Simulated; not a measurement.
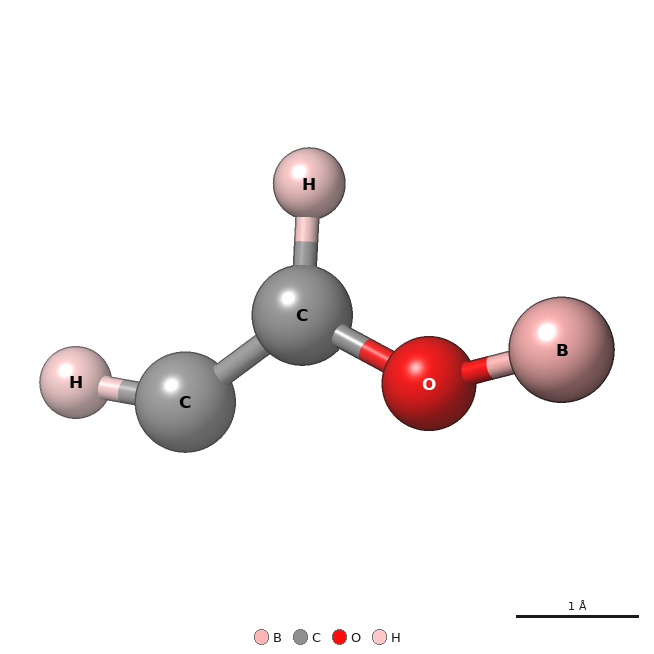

Distant atoms are faded towards the background colour. The species is neutral and a spin doublet. The computed structure is the end point of a PBE0-D4/def2-TZVP optimisation. No frequency run is at hand to confirm it as a minimum. Masses are those of the most abundant isotopes; constants are for the rigid equilibrium geometry.

Question: Classify the rotor and give the rotational constants (MHz).

Answer: An asymmetric top (Cs): A = 87038, B = 5404, C = 5088 MHz. Ray's parameter κ is −0.99, close to the prolate limit.

Cost: the PBE0-D4/def2-TZVP run behind this (6 atoms in its input) took 12 s of wall time on 2 threads of AMD EPYC 9B45. The host was shared, and the program was a development build.
